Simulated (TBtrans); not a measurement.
# Eigenchannels: two Pb atoms in a Pt chain

The transmission of two Pb atoms in a Pt chain is taken apart here into eigenchannels, independent ways through the junction (PBE in SIESTA and TBtrans, DZP basis). They are numbered by size at each energy, so that one number can stand for different waves at different energies. The atoms stand where they were built, without relaxation. Spin–orbit coupling is left out, which changes the bands of Pb strongly. Both spins are treated alike.

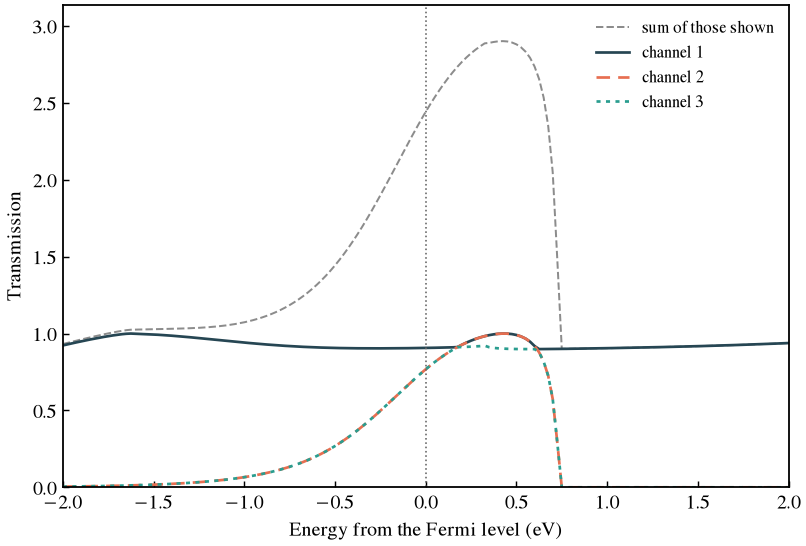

At the Fermi level channel 1, channel 2 and channel 3 pass 0.91, 0.77 and 0.77 of an electron wave for each spin. In this window channel 2 passes more than a tenth only between −0.85 and 0.72 eV. The leads are straight, evenly spaced chains, which a free chain of such atoms needn't be.

Unless a measurement is named, the values are calculated.

Run time: 4.3 s on 2 MPI ranks of Arm Neoverse V2, shared host (TBtrans, transmission, PBE, Pt6Pb, 14 atoms, k-mesh 1×1×2, basis DZP, transverse mesh 1×1). The earlier runs whose files it reads are not counted.
